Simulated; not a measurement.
Molecular dynamics of C₂H₉Si (part 1 of 3)

- system: C₂H₉Si, multiplicity 2
- method: UKS PBE-D4/6-31G*

It belongs to a series of runs on one base structure; here: dynamics from the highest image of the converged band. Figures and captions count atoms from 1; the log counts them from 0 in places.

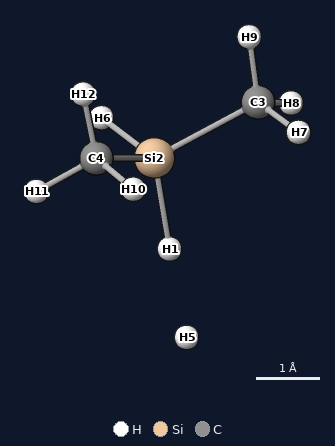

The structure as given in the input (ball-and-stick view, seen at a tilt; atoms are numbered from 1 in the order of the input). Bond lengths as drawn: C–H 1.10 Å, C–Si 1.89 Å and H–Si 1.51 to 1.55 Å.

### Input
```yaml
crystal:
  periodic: [false, false, false]
  atoms:
    - { symbol: H, position_ang: [0.892246, -0.998579, 1.153122] }
    - { symbol: Si, position_ang: [-0.209034, -0.492037, 0.189525] }
    - { symbol: C, position_ang: [0.515459, -0.347897, -1.554373] }
    - { symbol: C, position_ang: [-0.865607, 1.166271, 0.826308] }
    - { symbol: H, position_ang: [1.991672, -1.396737, 2.065642] }
    - { symbol: H, position_ang: [-1.311238, -1.518834, 0.203007] }
    - { symbol: H, position_ang: [1.349023, 0.374422, -1.577537] }
    - { symbol: H, position_ang: [0.89785, -1.319958, -1.907965] }
    - { symbol: H, position_ang: [-0.251472, -0.004239, -2.270114] }
    - { symbol: H, position_ang: [-0.064304, 1.92414, 0.85305] }
    - { symbol: H, position_ang: [-1.274225, 1.067426, 1.84582] }
    - { symbol: H, position_ang: [-1.670471, 1.546119, 0.173315] }
magnetization:
  spin_polarized: true
  initial_magnetization: 1
basis:
  gaussian: { orbitals: "6-31G*" }
hamiltonian:
  xc: pbe
  dispersion: d4
md:
  timestep: 0.5
  n_steps: 200
  ensemble: nve
  temperature: 100.0
  initial_velocities: maxwell_boltzmann
  seed: 11829
```

Launched with:
```bash
dft run input.yaml --threads 2 --pin off --max-ram 3072MiB --backend cpu --events-out ev --progress --plain --runs-dir out
```

### Log
```
Engine: dft, x86_64-unknown-linux-gnu
Functional definition: PBE
  parameter kappa = 0.804
  parameter beta = 0.06672455060314922
  exchange = pbe_x(kappa = kappa, mu = beta*pi^2/3)
  correlation = pbe_c(beta = beta)
948 factors; their error is unknown
mean field evaluation 1: about -10077.8942 eV, gradient 4.6e1 eV
mean field evaluation 2: about -10064.0937 eV, gradient 6.4e1 eV
mean field evaluation 4: about -10088.0032 eV, gradient 1.8e0 eV
mean field evaluation 8: about -10088.0228 eV, gradient 9.5e-2 eV
mean field evaluation 16: about -10087.9551 eV, gradient 6.2e-5 eV
mean field -10087.95508069 eV, -370.7255113537 hartree, gradient 6.2e-5 eV, S^2 0.752139; 0 other end points of the search recorded, 0 dependent functions left out
the calculation of the forces begins
reference -10087.95511248 eV, -370.7255125221 hartree; 18, 17 occupied and 49, 50 virtual orbitals, 948 factors
md step     0: t =     0.00 fs  T =   100.0 K  F+E_penalty+E_count = -10088.14804557 eV  E_kin = 0.129260 eV  conserved = -10088.01878557 eV  (27 SCF iters)
these checks for a lower state are left out or cut short: starts, cluster_reference, orbital_swaps, neighbouring_geometries, increment
948 factors; their error is unknown
mean field -10087.95182780 eV, -370.7253918124 hartree, gradient 1.5e-5 eV, S^2 0.752188; 0 other end points of the search recorded, 0 dependent functions left out
the calculation of the forces begins
reference -10087.95185960 eV, -370.7253929811 hartree; 18, 17 occupied and 49, 50 virtual orbitals, 948 factors
md step     1: t =     0.50 fs  T =    97.5 K  F+E_penalty+E_count = -10088.14475335 eV  E_kin = 0.126026 eV  conserved = -10088.01872720 eV  (29 SCF iters)
[... from here on the SCF iterations and repeated set-up lines of each step are left out, up to the last step ...]
md step     2: t =     1.00 fs  T =    90.5 K  F+E_penalty+E_count = -10088.13562133 eV  E_kin = 0.117041 eV  conserved = -10088.01858062 eV  (28 SCF iters)
md step     3: t =     1.50 fs  T =    80.9 K  F+E_penalty+E_count = -10088.12292821 eV  E_kin = 0.104536 eV  conserved = -10088.01839203 eV  (24 SCF iters)
md step     4: t =     2.00 fs  T =    70.7 K  F+E_penalty+E_count = -10088.10962563 eV  E_kin = 0.091409 eV  conserved = -10088.01821676 eV  (24 SCF iters)
md step     5: t =     2.50 fs  T =    62.2 K  F+E_penalty+E_count = -10088.09846625 eV  E_kin = 0.080363 eV  conserved = -10088.01810334 eV  (24 SCF iters)
md step     6: t =     3.00 fs  T =    56.6 K  F+E_penalty+E_count = -10088.09123807 eV  E_kin = 0.073159 eV  conserved = -10088.01807913 eV  (25 SCF iters)
md step     7: t =     3.50 fs  T =    54.3 K  F+E_penalty+E_count = -10088.08833043 eV  E_kin = 0.070187 eV  conserved = -10088.01814323 eV  (24 SCF iters)
md step     8: t =     4.00 fs  T =    54.5 K  F+E_penalty+E_count = -10088.08874371 eV  E_kin = 0.070475 eV  conserved = -10088.01826874 eV  (23 SCF iters)
md step     9: t =     4.50 fs  T =    55.8 K  F+E_penalty+E_count = -10088.09050942 eV  E_kin = 0.072097 eV  conserved = -10088.01841235 eV  (24 SCF iters)
md step    10: t =     5.00 fs  T =    56.4 K  F+E_penalty+E_count = -10088.09137228 eV  E_kin = 0.072845 eV  conserved = -10088.01852764 eV  (24 SCF iters)
md step    11: t =     5.50 fs  T =    54.9 K  F+E_penalty+E_count = -10088.08953120 eV  E_kin = 0.070955 eV  conserved = -10088.01857620 eV  (31 SCF iters)
md step    12: t =     6.00 fs  T =    50.8 K  F+E_penalty+E_count = -10088.08424721 eV  E_kin = 0.065709 eV  conserved = -10088.01853778 eV  (31 SCF iters)
md step    13: t =     6.50 fs  T =    44.7 K  F+E_penalty+E_count = -10088.07615400 eV  E_kin = 0.057736 eV  conserved = -10088.01841804 eV  (26 SCF iters)
md step    14: t =     7.00 fs  T =    37.8 K  F+E_penalty+E_count = -10088.06715616 eV  E_kin = 0.048905 eV  conserved = -10088.01825093 eV  (24 SCF iters)
md step    15: t =     7.50 fs  T =    32.3 K  F+E_penalty+E_count = -10088.05988665 eV  E_kin = 0.041795 eV  conserved = -10088.01809165 eV  (26 SCF iters)
md step    16: t =     8.00 fs  T =    30.0 K  F+E_penalty+E_count = -10088.05683894 eV  E_kin = 0.038839 eV  conserved = -10088.01799954 eV  (25 SCF iters)
md step    17: t =     8.50 fs  T =    32.1 K  F+E_penalty+E_count = -10088.05944720 eV  E_kin = 0.041433 eV  conserved = -10088.01801458 eV  (25 SCF iters)
md step    18: t =     9.00 fs  T =    38.2 K  F+E_penalty+E_count = -10088.06747356 eV  E_kin = 0.049335 eV  conserved = -10088.01813896 eV  (26 SCF iters)
md step    19: t =     9.50 fs  T =    46.9 K  F+E_penalty+E_count = -10088.07897859 eV  E_kin = 0.060644 eV  conserved = -10088.01833474 eV  (26 SCF iters)
md step    20: t =    10.00 fs  T =    56.0 K  F+E_penalty+E_count = -10088.09091363 eV  E_kin = 0.072376 eV  conserved = -10088.01853766 eV  (28 SCF iters)
md step    21: t =    10.50 fs  T =    63.0 K  F+E_penalty+E_count = -10088.10011210 eV  E_kin = 0.081429 eV  conserved = -10088.01868321 eV  (30 SCF iters)
md step    22: t =    11.00 fs  T =    66.2 K  F+E_penalty+E_count = -10088.10429811 eV  E_kin = 0.085570 eV  conserved = -10088.01872831 eV  (30 SCF iters)
md step    23: t =    11.50 fs  T =    65.1 K  F+E_penalty+E_count = -10088.10276521 eV  E_kin = 0.084102 eV  conserved = -10088.01866334 eV  (30 SCF iters)
md step    24: t =    12.00 fs  T =    60.4 K  F+E_penalty+E_count = -10088.09652926 eV  E_kin = 0.078016 eV  conserved = -10088.01851347 eV  (30 SCF iters)
md step    25: t =    12.50 fs  T =    53.9 K  F+E_penalty+E_count = -10088.08794312 eV  E_kin = 0.069615 eV  conserved = -10088.01832768 eV  (26 SCF iters)
md step    26: t =    13.00 fs  T =    47.8 K  F+E_penalty+E_count = -10088.07992746 eV  E_kin = 0.061764 eV  conserved = -10088.01816372 eV  (26 SCF iters)
md step    27: t =    13.50 fs  T =    44.1 K  F+E_penalty+E_count = -10088.07506593 eV  E_kin = 0.056996 eV  conserved = -10088.01806951 eV  (26 SCF iters)
md step    28: t =    14.00 fs  T =    43.9 K  F+E_penalty+E_count = -10088.07484886 eV  E_kin = 0.056780 eV  conserved = -10088.01806934 eV  (25 SCF iters)
md step    29: t =    14.50 fs  T =    47.3 K  F+E_penalty+E_count = -10088.07928799 eV  E_kin = 0.061130 eV  conserved = -10088.01815810 eV  (25 SCF iters)
md step    30: t =    15.00 fs  T =    53.1 K  F+E_penalty+E_count = -10088.08699420 eV  E_kin = 0.068689 eV  conserved = -10088.01830501 eV  (24 SCF iters)
md step    31: t =    15.50 fs  T =    59.7 K  F+E_penalty+E_count = -10088.09565883 eV  E_kin = 0.077194 eV  conserved = -10088.01846483 eV  (25 SCF iters)
md step    32: t =    16.00 fs  T =    65.1 K  F+E_penalty+E_count = -10088.10277023 eV  E_kin = 0.084180 eV  conserved = -10088.01859044 eV  (29 SCF iters)
md step    33: t =    16.50 fs  T =    67.9 K  F+E_penalty+E_count = -10088.10636401 eV  E_kin = 0.087720 eV  conserved = -10088.01864429 eV  (29 SCF iters)
md step    34: t =    17.00 fs  T =    67.3 K  F+E_penalty+E_count = -10088.10561878 eV  E_kin = 0.087011 eV  conserved = -10088.01860749 eV  (30 SCF iters)
md step    35: t =    17.50 fs  T =    63.9 K  F+E_penalty+E_count = -10088.10114268 eV  E_kin = 0.082655 eV  conserved = -10088.01848784 eV  (30 SCF iters)
md step    36: t =    18.00 fs  T =    59.2 K  F+E_penalty+E_count = -10088.09483713 eV  E_kin = 0.076516 eV  conserved = -10088.01832154 eV  (25 SCF iters)
md step    37: t =    18.50 fs  T =    55.0 K  F+E_penalty+E_count = -10088.08931744 eV  E_kin = 0.071152 eV  conserved = -10088.01816546 eV  (25 SCF iters)
md step    38: t =    19.00 fs  T =    53.3 K  F+E_penalty+E_count = -10088.08702062 eV  E_kin = 0.068942 eV  conserved = -10088.01807836 eV  (25 SCF iters)
md step    39: t =    19.50 fs  T =    55.1 K  F+E_penalty+E_count = -10088.08929440 eV  E_kin = 0.071197 eV  conserved = -10088.01809717 eV  (24 SCF iters)
md step    40: t =    20.00 fs  T =    60.0 K  F+E_penalty+E_count = -10088.09583311 eV  E_kin = 0.077614 eV  conserved = -10088.01821921 eV  (25 SCF iters)
md step    41: t =    20.50 fs  T =    66.8 K  F+E_penalty+E_count = -10088.10472286 eV  E_kin = 0.086321 eV  conserved = -10088.01840207 eV  (28 SCF iters)
md step    42: t =    21.00 fs  T =    73.1 K  F+E_penalty+E_count = -10088.11310069 eV  E_kin = 0.094520 eV  conserved = -10088.01858035 eV  (24 SCF iters)
md step    43: t =    21.50 fs  T =    77.0 K  F+E_penalty+E_count = -10088.11816734 eV  E_kin = 0.099475 eV  conserved = -10088.01869215 eV  (29 SCF iters)
md step    44: t =    22.00 fs  T =    76.9 K  F+E_penalty+E_count = -10088.11815486 eV  E_kin = 0.099455 eV  conserved = -10088.01870031 eV  (29 SCF iters)
md step    45: t =    22.50 fs  T =    73.0 K  F+E_penalty+E_count = -10088.11290678 eV  E_kin = 0.094302 eV  conserved = -10088.01860489 eV  (29 SCF iters)
md step    46: t =    23.00 fs  T =    66.1 K  F+E_penalty+E_count = -10088.10389108 eV  E_kin = 0.085452 eV  conserved = -10088.01843943 eV  (25 SCF iters)
md step    47: t =    23.50 fs  T =    58.3 K  F+E_penalty+E_count = -10088.09368145 eV  E_kin = 0.075423 eV  conserved = -10088.01825860 eV  (26 SCF iters)
md step    48: t =    24.00 fs  T =    51.8 K  F+E_penalty+E_count = -10088.08510386 eV  E_kin = 0.066984 eV  conserved = -10088.01811943 eV  (26 SCF iters)
md step    49: t =    24.50 fs  T =    48.2 K  F+E_penalty+E_count = -10088.08034358 eV  E_kin = 0.062281 eV  conserved = -10088.01806229 eV  (26 SCF iters)
md step    50: t =    25.00 fs  T =    48.1 K  F+E_penalty+E_count = -10088.08030593 eV  E_kin = 0.062206 eV  conserved = -10088.01809963 eV  (26 SCF iters)
md step    51: t =    25.50 fs  T =    51.2 K  F+E_penalty+E_count = -10088.08441481 eV  E_kin = 0.066200 eV  conserved = -10088.01821487 eV  (26 SCF iters)
md step    52: t =    26.00 fs  T =    56.1 K  F+E_penalty+E_count = -10088.09086758 eV  E_kin = 0.072497 eV  conserved = -10088.01837036 eV  (26 SCF iters)
md step    53: t =    26.50 fs  T =    60.9 K  F+E_penalty+E_count = -10088.09722056 eV  E_kin = 0.078700 eV  conserved = -10088.01852086 eV  (31 SCF iters)
md step    54: t =    27.00 fs  T =    63.8 K  F+E_penalty+E_count = -10088.10110769 eV  E_kin = 0.082483 eV  conserved = -10088.01862471 eV  (31 SCF iters)
md step    55: t =    27.50 fs  T =    63.6 K  F+E_penalty+E_count = -10088.10090997 eV  E_kin = 0.082258 eV  conserved = -10088.01865210 eV  (31 SCF iters)
md step    56: t =    28.00 fs  T =    60.1 K  F+E_penalty+E_count = -10088.09623130 eV  E_kin = 0.077640 eV  conserved = -10088.01859134 eV  (31 SCF iters)
md step    57: t =    28.50 fs  T =    53.9 K  F+E_penalty+E_count = -10088.08806973 eV  E_kin = 0.069614 eV  conserved = -10088.01845537 eV  (31 SCF iters)
md step    58: t =    29.00 fs  T =    46.7 K  F+E_penalty+E_count = -10088.07860105 eV  E_kin = 0.060319 eV  conserved = -10088.01828185 eV  (26 SCF iters)
md step    59: t =    29.50 fs  T =    40.6 K  F+E_penalty+E_count = -10088.07057486 eV  E_kin = 0.052449 eV  conserved = -10088.01812545 eV  (26 SCF iters)
md step    60: t =    30.00 fs  T =    37.5 K  F+E_penalty+E_count = -10088.06645555 eV  E_kin = 0.048415 eV  conserved = -10088.01804010 eV  (26 SCF iters)
md step    61: t =    30.50 fs  T =    38.3 K  F+E_penalty+E_count = -10088.06758675 eV  E_kin = 0.049530 eV  conserved = -10088.01805709 eV  (26 SCF iters)
md step    62: t =    31.00 fs  T =    43.0 K  F+E_penalty+E_count = -10088.07371130 eV  E_kin = 0.055541 eV  conserved = -10088.01817063 eV  (30 SCF iters)
md step    63: t =    31.50 fs  T =    50.1 K  F+E_penalty+E_count = -10088.08306638 eV  E_kin = 0.064728 eV  conserved = -10088.01833881 eV  (26 SCF iters)
md step    64: t =    32.00 fs  T =    57.7 K  F+E_penalty+E_count = -10088.09303436 eV  E_kin = 0.074534 eV  conserved = -10088.01850073 eV  (26 SCF iters)
md step    65: t =    32.50 fs  T =    63.8 K  F+E_penalty+E_count = -10088.10108804 eV  E_kin = 0.082487 eV  conserved = -10088.01860072 eV  (24 SCF iters)
md step    66: t =    33.00 fs  T =    67.3 K  F+E_penalty+E_count = -10088.10565788 eV  E_kin = 0.087049 eV  conserved = -10088.01860854 eV  (25 SCF iters)
md step    67: t =    33.50 fs  T =    68.1 K  F+E_penalty+E_count = -10088.10660434 eV  E_kin = 0.088075 eV  conserved = -10088.01852901 eV  (25 SCF iters)
md step    68: t =    34.00 fs  T =    67.1 K  F+E_penalty+E_count = -10088.10514744 eV  E_kin = 0.086749 eV  conserved = -10088.01839841 eV  (25 SCF iters)
md step    69: t =    34.50 fs  T =    65.8 K  F+E_penalty+E_count = -10088.10331062 eV  E_kin = 0.085042 eV  conserved = -10088.01826872 eV  (25 SCF iters)
md step    70: t =    35.00 fs  T =    65.7 K  F+E_penalty+E_count = -10088.10311117 eV  E_kin = 0.084923 eV  conserved = -10088.01818814 eV  (25 SCF iters)
md step    71: t =    35.50 fs  T =    67.8 K  F+E_penalty+E_count = -10088.10580620 eV  E_kin = 0.087622 eV  conserved = -10088.01818370 eV  (24 SCF iters)
md step    72: t =    36.00 fs  T =    72.1 K  F+E_penalty+E_count = -10088.11146350 eV  E_kin = 0.093209 eV  conserved = -10088.01825407 eV  (25 SCF iters)
md step    73: t =    36.50 fs  T =    77.8 K  F+E_penalty+E_count = -10088.11897362 eV  E_kin = 0.100600 eV  conserved = -10088.01837368 eV  (25 SCF iters)
md step    74: t =    37.00 fs  T =    83.5 K  F+E_penalty+E_count = -10088.12644145 eV  E_kin = 0.107936 eV  conserved = -10088.01850503 eV  (25 SCF iters)
md step    75: t =    37.50 fs  T =    87.6 K  F+E_penalty+E_count = -10088.13177944 eV  E_kin = 0.113169 eV  conserved = -10088.01861002 eV  (25 SCF iters)
md step    76: t =    38.00 fs  T =    88.7 K  F+E_penalty+E_count = -10088.13331706 eV  E_kin = 0.114659 eV  conserved = -10088.01865834 eV  (31 SCF iters)
md step    77: t =    38.50 fs  T =    86.4 K  F+E_penalty+E_count = -10088.13028878 eV  E_kin = 0.111656 eV  conserved = -10088.01863310 eV  (31 SCF iters)
md step    78: t =    39.00 fs  T =    80.9 K  F+E_penalty+E_count = -10088.12310772 eV  E_kin = 0.104574 eV  conserved = -10088.01853389 eV  (31 SCF iters)
md step    79: t =    39.50 fs  T =    73.5 K  F+E_penalty+E_count = -10088.11335691 eV  E_kin = 0.094975 eV  conserved = -10088.01838172 eV  (24 SCF iters)
md step    80: t =    40.00 fs  T =    65.9 K  F+E_penalty+E_count = -10088.10344387 eV  E_kin = 0.085226 eV  conserved = -10088.01821769 eV  (25 SCF iters)
md step    81: t =    40.50 fs  T =    60.2 K  F+E_penalty+E_count = -10088.09594494 eV  E_kin = 0.077851 eV  conserved = -10088.01809390 eV  (25 SCF iters)
md step    82: t =    41.00 fs  T =    57.8 K  F+E_penalty+E_count = -10088.09279254 eV  E_kin = 0.074737 eV  conserved = -10088.01805517 eV  (25 SCF iters)
md step    83: t =    41.50 fs  T =    59.2 K  F+E_penalty+E_count = -10088.09458523 eV  E_kin = 0.076466 eV  conserved = -10088.01811945 eV  (24 SCF iters)
md step    84: t =    42.00 fs  T =    63.5 K  F+E_penalty+E_count = -10088.10031681 eV  E_kin = 0.082049 eV  conserved = -10088.01826764 eV  (25 SCF iters)
md step    85: t =    42.50 fs  T =    69.0 K  F+E_penalty+E_count = -10088.10767900 eV  E_kin = 0.089230 eV  conserved = -10088.01844871 eV  (26 SCF iters)
md step    86: t =    43.00 fs  T =    73.7 K  F+E_penalty+E_count = -10088.11385244 eV  E_kin = 0.095253 eV  conserved = -10088.01859977 eV  (30 SCF iters)
md step    87: t =    43.50 fs  T =    75.7 K  F+E_penalty+E_count = -10088.11648353 eV  E_kin = 0.097814 eV  conserved = -10088.01866978 eV  (31 SCF iters)
md step    88: t =    44.00 fs  T =    74.1 K  F+E_penalty+E_count = -10088.11447596 eV  E_kin = 0.095838 eV  conserved = -10088.01863841 eV  (31 SCF iters)
md step    89: t =    44.50 fs  T =    69.5 K  F+E_penalty+E_count = -10088.10830979 eV  E_kin = 0.089788 eV  conserved = -10088.01852182 eV  (26 SCF iters)
md step    90: t =    45.00 fs  T =    63.0 K  F+E_penalty+E_count = -10088.09979676 eV  E_kin = 0.081432 eV  conserved = -10088.01836440 eV  (25 SCF iters)
md step    91: t =    45.50 fs  T =    56.6 K  F+E_penalty+E_count = -10088.09139696 eV  E_kin = 0.073177 eV  conserved = -10088.01821990 eV  (25 SCF iters)
md step    92: t =    46.00 fs  T =    52.0 K  F+E_penalty+E_count = -10088.08538136 eV  E_kin = 0.067250 eV  conserved = -10088.01813129 eV  (25 SCF iters)
md step    93: t =    46.50 fs  T =    50.3 K  F+E_penalty+E_count = -10088.08315565 eV  E_kin = 0.065038 eV  conserved = -10088.01811722 eV  (25 SCF iters)
md step    94: t =    47.00 fs  T =    51.7 K  F+E_penalty+E_count = -10088.08495726 eV  E_kin = 0.066787 eV  conserved = -10088.01817049 eV  (25 SCF iters)
md step    95: t =    47.50 fs  T =    55.5 K  F+E_penalty+E_count = -10088.08995467 eV  E_kin = 0.071688 eV  conserved = -10088.01826652 eV  (25 SCF iters)
md step    96: t =    48.00 fs  T =    60.5 K  F+E_penalty+E_count = -10088.09662561 eV  E_kin = 0.078251 eV  conserved = -10088.01837500 eV  (24 SCF iters)
md step    97: t =    48.50 fs  T =    65.6 K  F+E_penalty+E_count = -10088.10324167 eV  E_kin = 0.084774 eV  conserved = -10088.01846721 eV  (25 SCF iters)
md step    98: t =    49.00 fs  T =    69.5 K  F+E_penalty+E_count = -10088.10833165 eV  E_kin = 0.089811 eV  conserved = -10088.01852102 eV  (25 SCF iters)
md step    99: t =    49.50 fs  T =    71.6 K  F+E_penalty+E_count = -10088.11104814 eV  E_kin = 0.092526 eV  conserved = -10088.01852173 eV  (25 SCF iters)
md step   100: t =    50.00 fs  T =    71.9 K  F+E_penalty+E_count = -10088.11139369 eV  E_kin = 0.092926 eV  conserved = -10088.01846739 eV  (24 SCF iters)
md step   101: t =    50.50 fs  T =    71.1 K  F+E_penalty+E_count = -10088.11023992 eV  E_kin = 0.091867 eV  conserved = -10088.01837247 eV  (24 SCF iters)
md step   102: t =    51.00 fs  T =    70.3 K  F+E_penalty+E_count = -10088.10908463 eV  E_kin = 0.090816 eV  conserved = -10088.01826833 eV  (24 SCF iters)
md step   103: t =    51.50 fs  T =    70.7 K  F+E_penalty+E_count = -10088.10955213 eV  E_kin = 0.091357 eV  conserved = -10088.01819539 eV  (25 SCF iters)
md step   104: t =    52.00 fs  T =    73.2 K  F+E_penalty+E_count = -10088.11276435 eV  E_kin = 0.094576 eV  conserved = -10088.01818786 eV  (25 SCF iters)
md step   105: t =    52.50 fs  T =    77.8 K  F+E_penalty+E_count = -10088.11881921 eV  E_kin = 0.100562 eV  conserved = -10088.01825724 eV  (24 SCF iters)
md step   106: t =    53.00 fs  T =    83.7 K  F+E_penalty+E_count = -10088.12662402 eV  E_kin = 0.108240 eV  conserved = -10088.01838407 eV  (24 SCF iters)
md step   107: t =    53.50 fs  T =    89.5 K  F+E_penalty+E_count = -10088.13420550 eV  E_kin = 0.115682 eV  conserved = -10088.01852328 eV  (24 SCF iters)
md step   108: t =    54.00 fs  T =    93.4 K  F+E_penalty+E_count = -10088.13940947 eV  E_kin = 0.120788 eV  conserved = -10088.01862182 eV  (24 SCF iters)
```

Timing: the PBE-D4/6-31G* dynamics run behind this (12 atoms in its input) needed 5.9 min (wall time) on 2 threads of Intel Xeon Platinum 8259CL (Skylake/Cascade Lake), with a peak memory of 0.15 GiB. The host was shared with other jobs. The program was a development build.
